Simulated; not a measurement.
**Ge: candidate structures**

Aim: relax 2 candidate structures of Ge by the same steps and rank them by energy.

Computed with an electronic-structure code (DFT r2SCAN, scalar-relativistic, plane waves, PAW, unless a step's input says otherwise).

## 1. The system as given

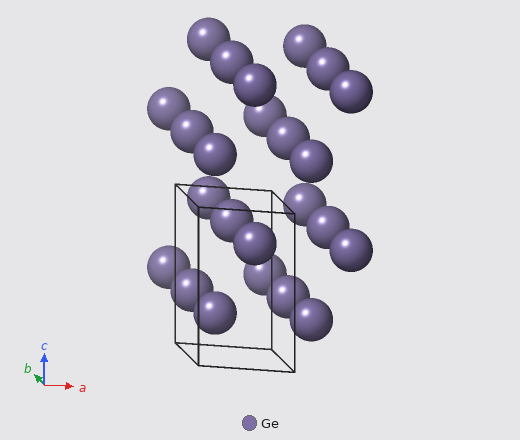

Start, viewed slightly off an axis; germanium purple. 2×3×2 cells are drawn.

Structure file:

```xyz
2
Lattice="3.2853 0.0000 0.0000 -1.6427 2.8452 0.0000 0.0000 0.0000 5.3322" Properties=species:S:1:pos:R:3 pbc="T T T"
Ge    0.0000    1.8968    1.3331
Ge    1.6427    0.9484    3.9992
```

This is candidate A: hcp type (P6_3/mmc, No. 194).

## 2. A first look at the start (candidate A)

input.yaml

```yaml
crystal:
  lattice:
    - [3.2853008098, 0.0, 0.0]
    - [-1.6426504049, 2.8451539603, 0.0]
    - [0.0, 0.0, 5.3322172022]
  atoms:
    - { symbol: Ge, position: [0.3333333333, 0.6666666667, 0.25] }
    - { symbol: Ge, position: [0.6666666667, 0.3333333333, 0.75] }
basis:
  ecutwfc: 500
kpoints:
  mp_grid: { grid: [6, 6, 4] }
hamiltonian:
  xc: r2scan
scf:
  occupations: { method: gaussian, width: 0.1 }
  lower_state_search: "off"
output:
  forces: true
  stress: true
  eigenvalues: true
```

The log of the run (excerpt; [...] marks lines left out):

```text
Warning: RAYON_NUM_THREADS=1 ignored (pool sized by the plan → 1); use --threads N
[...]
Pseudopotentials: kind: paw
Pseudopotential: Ge, paw, valence charge 14, recommended cutoff 500 eV (meta_gga), Ge.paw
Functional definition: r2SCAN
[...]
Crystal: 2 atoms, lattice volume = 49.841 Å³
Basis set: ecut = 500 eV, 1237 PW (Γ), exchange–correlation on 96×96×160 points (64 copies of the dense FFT grid, shifted against one another)
Bands: 18, of which v1, the nominal top of the filled ones, is band 14 counted from 1 (13 counted from 0)
Symmetry: 24 space group operations
Space group: P63/mmc (ITA 194), of the structure as read, at distance tolerance 3.7e-5 Å
k-points: 21 of 144
[...]
SCF converged after 7 iterations
Free energy (F): -8604.051170 eV
[...]
E sigma→0 (E₀):  -8604.041915 eV
Entropy (-TS):   -0.018509 eV (-9.254 meV/atom)
Fermi energy:    7.278844 eV
[...]
--- Forces (eV/Å), atoms counted from 1 ---
  atom   1  Ge     0.00000000    -0.00000000     0.00000000
  atom   2  Ge    -0.00000000     0.00000000     0.00000000
[...]
--- Stress (GPa, compression-positive) ---
      -10.890824       0.000000       0.000000
       -0.000000     -10.890824       0.000000
        0.000000       0.000000     -10.369450
  P = ⅓ Tr σ = -10.7170 GPa (-107.170 kbar)
--- Band table (eV; the first three rows and the last of 21) ---
  k-point 0: bands = ["-18.1280", "-18.1280", "-18.1253", "-18.1253", "-18.1206", "-18.1185", "-18.1102", "-18.1102", "-18.0821", "-18.0821", "-4.4317", "-0.4540", "3.0566", "12.5536", "12.5536", "14.0670", "14.0670", "14.3827"]
[...]
```

Wall time 3.5 s (1 thread of an Arm CPU, shared host); peak memory 0.38 GiB.

Read-out: pressure -10.7 GPa, largest force 0.00 eV/Å, gap on this mesh none (metal). With stress or forces this large, a rough relaxation on a coarse mesh goes ahead of the careful one.

## 3. Rough relaxation on the coarse mesh (candidate A)

input.yaml, as its differences from that of step 2:

```diff
@@ -21 +21,6 @@
   eigenvalues: true
+relax:
+  adjacent_minimum: "off"
+  f_tol: 0.04
+  max_steps: 70
+  cell: { stress_tol: 0.4 }
```

The log of the run:

```text
Warning: RAYON_NUM_THREADS=1 ignored (pool sized by the plan → 1); use --threads N
Engine: dft, aarch64-unknown-linux-gnu
[... 3 set-up lines as earlier in the session ...]
  parameter k0 = 0.174
  parameter k1 = 0.065
  parameter a1 = 4.9479
  exchange = r2scan_x(k0 = k0, k1 = k1, a1 = a1)
  correlation = r2scan_c
Crystal: 2 atoms, lattice volume = 49.841 Å³
Basis set: ecut = 500 eV, 1237 PW (Γ), exchange–correlation on 96×96×160 points (64 copies of the dense FFT grid, shifted against one another)
Bands: 18, of which v1, the nominal top of the filled ones, is band 14 counted from 1 (13 counted from 0)
[... 2 set-up lines as earlier in the session ...]
k-points: 21 of 144
Non-local potential: Ge, projectors of the file, l = 0: 2, l = 1: 2, l = 2: 3, l = 3: 1
PAW form: soft (Blöchl's): semilocal exchange-correlation on the pseudo side does not see the compensation charge
PAW frozen core: Ge, regenerated for the run's functional (the file was generated under x = pbe(κ = 0.804, μ = 0.2195149727645171), c = pbe(β = 0.06672455060314922))
PAW one-centre angular grid: Ge, 590 points (default); XC on 160 Gauss nodes
Initial density: superposition of atomic densities (neutral atoms: chi_scale 0, normalization atom), corrected by the library's trained network
Initial wavefunctions: pseudopotential atomic-orbital guess
Functional: x = r2scan, c = r2scan; τ floored in thin density (d = 2e-4 eV/Å³)
SCF iter   1: F=-8604.042742 eV  HF=-8604.049581 eV  |F-HF|=6.84e-3  |Δ(HF+E_count)|=         —  Δρ=6.08e-3  dr2=6.23e-3  dr2_τ=2.72e-4  ethr=1.77e-3  ⟨swp⟩=4.8  Hψ=1628  notcnv=0
preconditioner: auto → Kerker (q_TF=auto, 2.478 Å⁻¹)  [metal: Δε(μ)=0.017 eV  Ē_g=22.819 eV  σ=0.100 eV  W_gap=0.09  n_scr=10 (ndim 8)  ℏωp=27.8 eV  f_vac=0.000  D(μ)=3.83/eV (n_scr^D=36)]
SCF iter   2: F=-8604.050923 eV  HF=-8604.049902 eV  |F-HF|=1.02e-3  |Δ(HF+E_count)|=   3.21e-4  Δρ=2.29e-3  dr2=1.16e-3  dr2_τ=1.95e-5  ethr=2.23e-5  ⟨swp⟩=2.0  Hψ=930  notcnv=0
SCF iter   3: F=-8604.051066 eV  HF=-8604.050631 eV  |F-HF|=4.35e-4  |Δ(HF+E_count)|=   7.28e-4  Δρ=1.44e-3  dr2=5.48e-4  dr2_τ=8.21e-6  ethr=4.15e-6  ⟨swp⟩=1.9  Hψ=494  notcnv=0
SCF iter   4: F=-8604.051164 eV  HF=-8604.051140 eV  |F-HF|=2.49e-5  |Δ(HF+E_count)|=   5.09e-4  Δρ=2.34e-4  dr2=2.81e-5  dr2_τ=9.24e-8  ethr=1.96e-6  ⟨swp⟩=2.0  Hψ=539  notcnv=0
SCF iter   5: F=-8604.051169 eV  HF=-8604.051168 eV  |F-HF|=1.23e-6  |Δ(HF+E_count)|=   2.86e-5  Δρ=4.50e-5  dr2=1.23e-6  dr2_τ=8.87e-9  ethr=1.00e-7  ⟨swp⟩=2.0  Hψ=455  notcnv=0
SCF iter   6: F=-8604.051170 eV  HF=-8604.051170 eV  |F-HF|=1.35e-7  |Δ(HF+E_count)|=   1.36e-6  Δρ=1.55e-5  dr2=1.50e-7  dr2_τ=6.87e-10  ethr=4.38e-9  ⟨swp⟩=3.0  Hψ=665  notcnv=0
SCF iter   7: F=-8604.051170 eV  HF=-8604.051170 eV  |F-HF|=1.52e-8  |Δ(HF+E_count)|=   1.57e-7  Δρ=3.87e-6  dr2=9.10e-9  dr2_τ=6.76e-11  ethr=3.57e-10  ⟨swp⟩=5.9  Hψ=1499  notcnv=0
SCF 1 converged in 7 iterations: F = -8604.051170 eV  dr2 = 9.10e-9
relax step   1: F+E_penalty+E_count = -8604.05116968 eV  Δ(F+E_penalty+E_count) = +0.000e0 eV  max|allowed force component| = 7.401e-17 eV/Å  Δτ_max = 0.0000 Å  P = -10.717 GPa  Ω = 49.841 Å³  (7 SCF iters, dr2 threshold 1.00e-7 eV, accepted)
Crystal: 2 atoms, lattice volume = 43.030 Å³
Basis set: ecut = 500 eV, 1099 PW (Γ), exchange–correlation on 96×96×160 points (64 copies of the dense FFT grid, shifted against one another)
Initial density: handed on by an earlier stage of this run
Initial wavefunctions: those handed on with the density
iter 1 solved again at ethr=1.82e-6 eV; its pass at ethr=3.10e-3 eV (dr2=5.11e-4 eV) is discarded
SCF iter   1: F=-8604.463022 eV  HF=-8604.378150 eV  |F-HF|=8.49e-2  |Δ(HF+E_count)|=         —  Δρ=1.65e-3  dr2=4.98e-4  dr2_τ=3.10e-2  ethr=1.82e-6  ⟨swp⟩=2.1  Hψ=2575  notcnv=0
preconditioner: auto → none  [insulator: Δε(μ)=0.400 eV  Ē_g=23.327 eV  σ=0.100 eV  W_gap=0.53  n_scr=10 (ndim 8)  ℏωp=30.0 eV  f_vac=0.000  D(μ)=1.12/eV (n_scr^D=2)  ε∞_Penn≈2.6]
SCF iter   2: F=-8604.468275 eV  HF=-8604.467810 eV  |F-HF|=4.65e-4  |Δ(HF+E_count)|=   8.97e-2  Δρ=1.39e-3  dr2=4.62e-4  dr2_τ=7.65e-6  ethr=1.78e-6  ⟨swp⟩=3.0  Hψ=921  notcnv=0
SCF iter   3: F=-8604.468452 eV  HF=-8604.468417 eV  |F-HF|=3.50e-5  |Δ(HF+E_count)|=   6.07e-4  Δρ=6.63e-4  dr2=7.20e-5  dr2_τ=1.55e-6  ethr=1.65e-6  ⟨swp⟩=2.0  Hψ=754  notcnv=0
SCF iter   4: F=-8604.468495 eV  HF=-8604.468485 eV  |F-HF|=1.01e-5  |Δ(HF+E_count)|=   6.80e-5  Δρ=1.65e-4  dr2=5.96e-6  dr2_τ=2.92e-7  ethr=2.57e-7  ⟨swp⟩=2.0  Hψ=673  notcnv=0
SCF iter   5: F=-8604.468497 eV  HF=-8604.468497 eV  |F-HF|=3.15e-7  |Δ(HF+E_count)|=   1.17e-5  Δρ=2.25e-5  dr2=1.20e-7  dr2_τ=4.03e-9  ethr=7.14e-10  ⟨swp⟩=3.5  Hψ=1630  notcnv=0
SCF 2 converged in 5 iterations: F = -8604.468497 eV  dr2 = 1.20e-7
relax step   2: F+E_penalty+E_count = -8604.46849725 eV  Δ(F+E_penalty+E_count) = -4.173e-1 eV  max|allowed force component| = 1.064e-16 eV/Å  Δτ_max = 0.0000 Å  P = -7.699 GPa  Ω = 43.030 Å³  energy of the carried Pulay correction = +2.028e-3 eV  (5 SCF iters, dr2 threshold 2.00e-7 eV, accepted)
Crystal: 2 atoms, lattice volume = 37.356 Å³
Basis set: ecut = 500 eV, 965 PW (Γ), exchange–correlation on 96×96×160 points (64 copies of the dense FFT grid, shifted against one another)
iter 1 solved again at ethr=1.98e-6 eV; its pass at ethr=3.10e-3 eV (dr2=5.55e-4 eV) is discarded
SCF iter   1: F=-8604.630524 eV  HF=-8604.551769 eV  |F-HF|=7.88e-2  |Δ(HF+E_count)|=         —  Δρ=1.81e-3  dr2=5.72e-4  dr2_τ=3.23e-2  ethr=1.98e-6  ⟨swp⟩=2.2  Hψ=2563  notcnv=0
preconditioner: auto → none  [insulator: Δε(μ)=0.567 eV  Ē_g=23.949 eV  σ=0.100 eV  W_gap=0.54  n_scr=10 (ndim 8)  ℏωp=32.1 eV  f_vac=0.000  D(μ)=1.13/eV (n_scr^D=2)  ε∞_Penn≈2.8]
SCF iter   2: F=-8604.635172 eV  HF=-8604.634524 eV  |F-HF|=6.47e-4  |Δ(HF+E_count)|=   8.28e-2  Δρ=1.62e-3  dr2=6.09e-4  dr2_τ=6.39e-6  ethr=1.98e-6  ⟨swp⟩=3.0  Hψ=917  notcnv=0
SCF iter   3: F=-8604.635400 eV  HF=-8604.635206 eV  |F-HF|=1.94e-4  |Δ(HF+E_count)|=   6.82e-4  Δρ=8.03e-4  dr2=1.12e-4  dr2_τ=1.76e-6  ethr=1.98e-6  ⟨swp⟩=2.1  Hψ=749  notcnv=0
SCF iter   4: F=-8604.635441 eV  HF=-8604.635434 eV  |F-HF|=7.71e-6  |Δ(HF+E_count)|=   2.28e-4  Δρ=1.93e-4  dr2=6.57e-6  dr2_τ=2.08e-7  ethr=3.99e-7  ⟨swp⟩=2.8  Hψ=622  notcnv=0
SCF iter   5: F=-8604.635443 eV  HF=-8604.635443 eV  |F-HF|=5.44e-8  |Δ(HF+E_count)|=   9.18e-6  Δρ=1.79e-5  dr2=3.60e-8  dr2_τ=2.50e-9  ethr=7.14e-10  ⟨swp⟩=3.8  Hψ=1759  notcnv=0
SCF 3 converged in 5 iterations: F = -8604.635443 eV  dr2 = 3.60e-8
relax step   3: F+E_penalty+E_count = -8604.63544276 eV  Δ(F+E_penalty+E_count) = -1.669e-1 eV  max|allowed force component| = 1.850e-16 eV/Å  Δτ_max = 0.0000 Å  P = -0.530 GPa  Ω = 37.356 Å³  energy of the carried Pulay correction = +3.960e-3 eV  (5 SCF iters, dr2 threshold 2.00e-7 eV, accepted)
Crystal: 2 atoms, lattice volume = 36.681 Å³
Basis set: ecut = 500 eV, 941 PW (Γ), exchange–correlation on 96×96×160 points (64 copies of the dense FFT grid, shifted against one another)
iter 1 solved again at ethr=2.63e-6 eV; its pass at ethr=3.10e-3 eV (dr2=7.37e-4 eV) is discarded
SCF iter   1: F=-8604.634719 eV  HF=-8604.630007 eV  |F-HF|=4.71e-3  |Δ(HF+E_count)|=         —  Δρ=1.34e-3  dr2=7.62e-4  dr2_τ=1.79e-3  ethr=2.63e-6  ⟨swp⟩=1.1  Hψ=2345  notcnv=0
preconditioner: auto → none  [insulator: Δε(μ)=0.323 eV  Ē_g=24.017 eV  σ=0.100 eV  W_gap=0.50  n_scr=8 (ndim 8)  ℏωp=32.4 eV  f_vac=0.000  D(μ)=0.94/eV (n_scr^D=2)  ε∞_Penn≈2.8]
SCF iter   2: F=-8604.634941 eV  HF=-8604.634935 eV  |F-HF|=6.10e-6  |Δ(HF+E_count)|=   4.93e-3  Δρ=5.13e-4  dr2=9.72e-5  dr2_τ=3.92e-7  ethr=2.63e-6  ⟨swp⟩=2.0  Hψ=544  notcnv=0
SCF iter   3: F=-8604.634948 eV  HF=-8604.634949 eV  |F-HF|=1.12e-6  |Δ(HF+E_count)|=   1.37e-5  Δρ=1.33e-4  dr2=3.71e-6  dr2_τ=1.16e-7  ethr=3.47e-7  ⟨swp⟩=2.4  Hψ=550  notcnv=0
SCF iter   4: F=-8604.634950 eV  HF=-8604.634949 eV  |F-HF|=2.59e-7  |Δ(HF+E_count)|=   5.59e-7  Δρ=2.88e-5  dr2=1.98e-7  dr2_τ=6.73e-9  ethr=7.14e-10  ⟨swp⟩=3.2  Hψ=1560  notcnv=0
SCF 4 converged in 4 iterations: F = -8604.634950 eV  dr2 = 1.98e-7
relax step   4: F+E_penalty+E_count = -8604.63494969 eV  Δ(F+E_penalty+E_count) = +4.931e-4 eV  max|allowed force component| = 9.252e-17 eV/Å  Δτ_max = 0.0000 Å  P = +0.678 GPa  Ω = 36.681 Å³  energy of the carried Pulay correction = +4.208e-3 eV  (4 SCF iters, dr2 threshold 2.00e-7 eV, rejected (line search))
Crystal: 2 atoms, lattice volume = 37.070 Å³
iter 1 solved again at ethr=1.24e-6 eV; its pass at ethr=3.10e-3 eV (dr2=3.47e-4 eV) is discarded
SCF iter   1: F=-8604.640001 eV  HF=-8604.637942 eV  |F-HF|=2.06e-3  |Δ(HF+E_count)|=         —  Δρ=7.36e-4  dr2=2.41e-4  dr2_τ=5.57e-4  ethr=1.24e-6  ⟨swp⟩=2.0  Hψ=2285  notcnv=0
preconditioner: auto → none  [insulator: Δε(μ)=0.540 eV  Ē_g=23.964 eV  σ=0.100 eV  W_gap=0.50  n_scr=10 (ndim 8)  ℏωp=32.3 eV  f_vac=0.000  D(μ)=0.94/eV (n_scr^D=2)  ε∞_Penn≈2.8]
SCF iter   2: F=-8604.640100 eV  HF=-8604.640096 eV  |F-HF|=3.30e-6  |Δ(HF+E_count)|=   2.15e-3  Δρ=2.34e-4  dr2=1.97e-5  dr2_τ=1.00e-7  ethr=8.61e-7  ⟨swp⟩=2.7  Hψ=697  notcnv=0
SCF iter   3: F=-8604.640102 eV  HF=-8604.640101 eV  |F-HF|=3.20e-7  |Δ(HF+E_count)|=   4.81e-6  Δρ=7.75e-5  dr2=1.47e-6  dr2_τ=3.09e-8  ethr=7.02e-8  ⟨swp⟩=2.6  Hψ=664  notcnv=0
SCF iter   4: F=-8604.640103 eV  HF=-8604.640103 eV  |F-HF|=5.62e-8  |Δ(HF+E_count)|=   1.94e-6  Δρ=1.60e-5  dr2=6.85e-8  dr2_τ=1.63e-9  ethr=5.25e-9  ⟨swp⟩=2.0  Hψ=670  notcnv=0
SCF iter   5: F=-8604.640103 eV  HF=-8604.640103 eV  |F-HF|=3.87e-9  |Δ(HF+E_count)|=   8.24e-8  Δρ=3.68e-6  dr2=2.70e-9  dr2_τ=2.24e-11  ethr=2.45e-10  ⟨swp⟩=2.0  Hψ=668  notcnv=0
SCF iter   6: F=-8604.640103 eV  HF=-8604.640103 eV  |F-HF|=5.28e-11  |Δ(HF+E_count)|=   4.80e-9  Δρ=2.72e-7  dr2=2.26e-11  dr2_τ=8.23e-13  ethr=4.57e-12  ⟨swp⟩=4.1  Hψ=1130  notcnv=0
SCF 5 converged in 6 iterations: F = -8604.640103 eV  dr2 = 2.26e-11
relax step   5: F+E_penalty+E_count = -8604.64010332 eV  Δ(F+E_penalty+E_count) = -4.661e-3 eV  max|allowed force component| = 1.295e-16 eV/Å  Δτ_max = 0.0000 Å  P = -0.115 GPa  Ω = 37.070 Å³  energy of the carried Pulay correction = +4.065e-3 eV  (6 SCF iters, accepted)
Basis set: ecut = 500 eV, 941 PW (Γ), exchange–correlation on 96×96×144 points (64 copies of the dense FFT grid, shifted against one another)
Initial wavefunctions: pseudopotential atomic-orbital guess (no wavefunctions were taken with the density)
iter 1 solved again at ethr=2.06e-8 eV; its pass at ethr=3.10e-3 eV (dr2=5.77e-6 eV) is discarded
SCF iter   1: F=-8604.637959 eV  HF=-8604.637942 eV  |F-HF|=1.66e-5  |Δ(HF+E_count)|=         —  Δρ=2.17e-4  dr2=3.06e-6  dr2_τ=1.32e-5  ethr=2.06e-8  ⟨swp⟩=3.0  Hψ=2672  notcnv=0
preconditioner: auto → none  [insulator: Δε(μ)=0.533 eV  Ē_g=23.965 eV  σ=0.100 eV  W_gap=0.50  n_scr=10 (ndim 8)  ℏωp=32.3 eV  f_vac=0.000  D(μ)=0.94/eV (n_scr^D=2)  ε∞_Penn≈2.8]
SCF iter   2: F=-8604.637958 eV  HF=-8604.637955 eV  |F-HF|=3.39e-6  |Δ(HF+E_count)|=   1.29e-5  Δρ=1.42e-4  dr2=2.07e-6  dr2_τ=2.50e-7  ethr=1.09e-8  ⟨swp⟩=2.0  Hψ=670  notcnv=0
SCF iter   3: F=-8604.637958 eV  HF=-8604.637958 eV  |F-HF|=5.31e-8  |Δ(HF+E_count)|=   3.52e-6  Δρ=2.56e-5  dr2=4.57e-8  dr2_τ=1.91e-8  ethr=7.39e-9  ⟨swp⟩=3.0  Hψ=675  notcnv=0
SCF iter   4: F=-8604.637959 eV  HF=-8604.637959 eV  |F-HF|=5.48e-9  |Δ(HF+E_count)|=   1.83e-7  Δρ=5.96e-6  dr2=5.85e-9  dr2_τ=2.52e-10  ethr=1.63e-10  ⟨swp⟩=2.0  Hψ=671  notcnv=0
SCF iter   5: F=-8604.637959 eV  HF=-8604.637959 eV  |F-HF|=2.35e-10  |Δ(HF+E_count)|=   5.81e-9  Δρ=7.95e-7  dr2=6.21e-11  dr2_τ=9.45e-12  ethr=4.57e-12  ⟨swp⟩=4.0  Hψ=1128  notcnv=0
SCF 6 converged in 5 iterations: F = -8604.637959 eV  dr2 = 6.21e-11
relax step   6: F+E_penalty+E_count = -8604.63795858 eV  Δ(F+E_penalty+E_count) = +2.145e-3 eV  max|allowed force component| = 1.110e-16 eV/Å  Δτ_max = 0.0000 Å  P = -0.167 GPa  Ω = 37.070 Å³  stress off target by 2.64e-1 GPa  SCF on the basis re-selected at this cell (its energy is not comparable with the rows above)  (5 SCF iters)
basis re-selected at this cell: Δ(F+E_penalty+E_count) = +2.145e-3 eV, ΔP = -0.052 GPa vs the last step (what re-selecting the basis moved, of the pressure what is left beyond the Pulay correction that the steps carried, after the strain that the cell walked since its last selection, with what the two solves' SCF thresholds leave and, on support functions, any second-order correction that the steps lacked; it is no measure of the basis error at this ecutwfc). The dense FFT grid was sized anew with the basis: this SCF ran on 24×24×36 points, the steps before it on 24×24×40, so part of this shift can come from that change (see relax.cell in the input reference). This SCF's stress stands 2.64e-1 GPa from its target on what of the cell is left free (relax.cell.stress_tol is 4.00e-1 GPa) and its largest allowed force component is 1.11e-16 eV/Å (relax.f_tol is 4.00e-2 eV/Å): within both
SCF converged after 5 iterations
Free energy (F): -8604.637959 eV
Harris-Foulkes:  -8604.637959 eV  (|F-HF|=2.35e-10)
Internal energy: -8604.633235 eV  (E = F + TS)
E sigma→0 (E₀):  -8604.635597 eV
Entropy (-TS):   -0.004723 eV (-2.362 meV/atom)
Fermi energy:    11.520138 eV
--- Per-component energies (eV) ---
  E_band       = -238.148394
  E_kinetic    = 219.760446
  E_local      = -4227.250407  (includes V_loc(G=0)·N_el)
  E_nonlocal   = 833.005047
  E_hartree    = 1850.811205
  E_xc         = -137.903670
  E_vxc        = -136.194680  (∫ρ·V_xc dr)
  E_paw        = -4060.774598  (= ΣΔE_a)
  E_vpaw       = -637.213365  (= ΣTr[D̂ρ^β])
  E_aug_tail   = 0.000029  (compensation charges beyond the density's cutoff)
  E_vtau       = 8.122244  (kinetic-family band-sum trace: ∫τ·v_τ [+ j·A + Jᵃ·Aᵃ] dr)
  E_ewald      = -3080.109755
  E_core_change = -2.171532  (= ΣΔE_core)
  E_smearing   = -0.004723  (= −TS)
  E_closure    = 0.000000  (closes the sum)
  Σ components = -8604.637959   (vs F -8604.637959, Δ=0.00e0)
--- Forces (eV/Å), atoms counted from 1 ---
  atom   1  Ge    -0.00000000     0.00000000     0.00000000
  atom   2  Ge     0.00000000    -0.00000000     0.00000000
  max |Σ_I F_I| component: 7.40e-17 eV/Å
--- Stress (GPa, compression-positive) ---
       -0.117799       0.000000       0.000000
        0.000000      -0.117799      -0.000000
        0.000000      -0.000000      -0.264198
  P = ⅓ Tr σ = -0.1666 GPa (-1.666 kbar)
--- Band table (eV; the first three rows and the last of 21) ---
  k-point 0: bands = ["-14.1938", "-14.1873", "-14.1854", "-14.1854", "-14.1769", "-14.1769", "-14.1521", "-14.1521", "-14.0848", "-14.0848", "-2.7593", "3.0224", "5.3146", "18.5439", "18.5439", "20.6036", "20.6036", "21.1456"]
  k-point 1: bands = ["-14.1920", "-14.1909", "-14.1909", "-14.1873", "-14.1820", "-14.1820", "-14.1356", "-14.1356", "-14.0909", "-14.0909", "-2.3391", "0.9790", "8.1759", "17.6422", "18.8606", "18.8606", "20.3954", "20.3954"]
  k-point 2: bands = ["-14.1903", "-14.1903", "-14.1903", "-14.1903", "-14.1887", "-14.1887", "-14.1094", "-14.1094", "-14.1094", "-14.1094", "-1.0802", "-1.0802", "12.6419", "12.6419", "19.6607", "19.6607", "19.6607", "19.6607"]
  k-point 20: bands = ["-14.1991", "-14.1991", "-14.1561", "-14.1561", "-14.1379", "-14.1379", "-14.1358", "-14.1358", "-14.0805", "-14.0805", "5.2296", "5.2296", "7.4325", "7.4325", "8.7277", "8.7277", "17.8228", "17.8228"]
--- Relaxed structure (5 steps of the walk, 4 accepted, 1 SCFs on fresh bases) ---
  F+E_penalty+E_count = -8604.63795858 eV   max|allowed force component| = 1.110e-16 eV/Å   (the final SCF, on the basis selected at the relaxed cell)
  cell:  # Å, volume = 37.0698 Å³
    - [2.972176956711905, 0.0, 0.0]
    - [-1.4860884783559525, 2.5739807490552313, 0.0]
    - [0.0, 0.0, 4.84552465691661]
  atoms:
    - { symbol: Ge, position: [0.3333333333333333, 0.6666666666666666, 0.24999999999999997] }
    - { symbol: Ge, position: [0.6666666666666666, 0.3333333333333333, 0.7499999999999999] }
```

Wall time 18 s (1 thread of an Arm CPU, shared host); peak memory 0.4 GiB.

Relaxation path:

| step | E - E(step 1) (eV/cell) | largest force component (eV/Å) | pressure (GPa) | volume (Å³) |
| --- | --- | --- | --- | --- |
| 1 | 0.0000 | 0.0000 | -10.72 | 49.84 |
| 2 | -0.4173 | 0.0000 | -7.70 | 43.03 |
| 3 | -0.5843 | 0.0000 | -0.53 | 37.36 |
| 4 | -0.5838 | 0.0000 | 0.68 | 36.68 |
| 5 | -0.5889 | 0.0000 | -0.11 | 37.07 |
| 6 | -0.5868 | 0.0000 | -0.17 | 37.07 |

Step 1 is the start. Step 6 repeats the geometry before it on a plane-wave basis chosen anew for that cell, so its energy need not be comparable with the rows above. The walk judges its steps with a correction for the finite basis (Pulay term) that this column leaves out, so accepted steps can climb here and lower ones be refused.

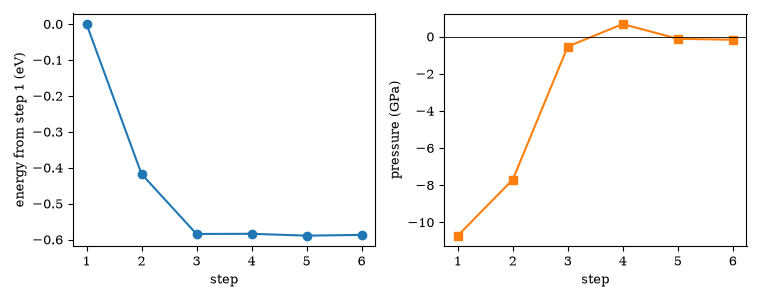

Energy and pressure along the relaxation.

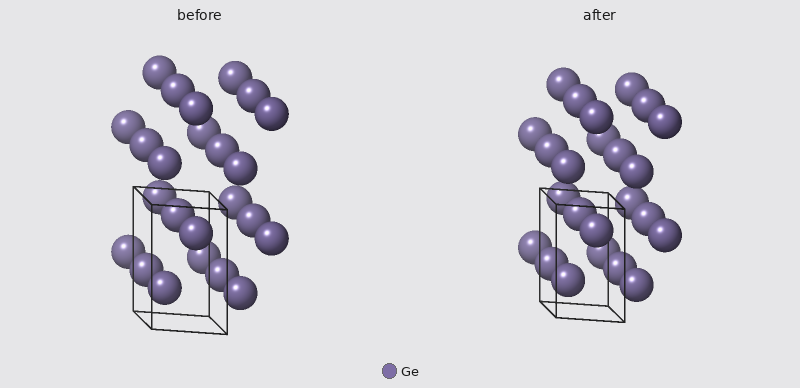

The structure before (left) and after (right) the relaxation, drawn at the same scale.

|  | before | after | change |
| --- | --- | --- | --- |
| a (Å) | 3.285 | 2.972 | -9.5 % |
| b (Å) | 3.285 | 2.972 | -9.5 % |
| c (Å) | 5.332 | 4.846 | -9.1 % |
| volume (Å³/atom) | 24.92 | 18.53 | -25.6 % |
| shortest distance (Å) | 3.272 | 2.969 | -9.3 % |
| space group (0.01 Å) | P6_3/mmc | P6_3/mmc | same |

The run keeps the 24 symmetry operations of the start, so it could not have lowered the symmetry.

[end of part 1 of 4]
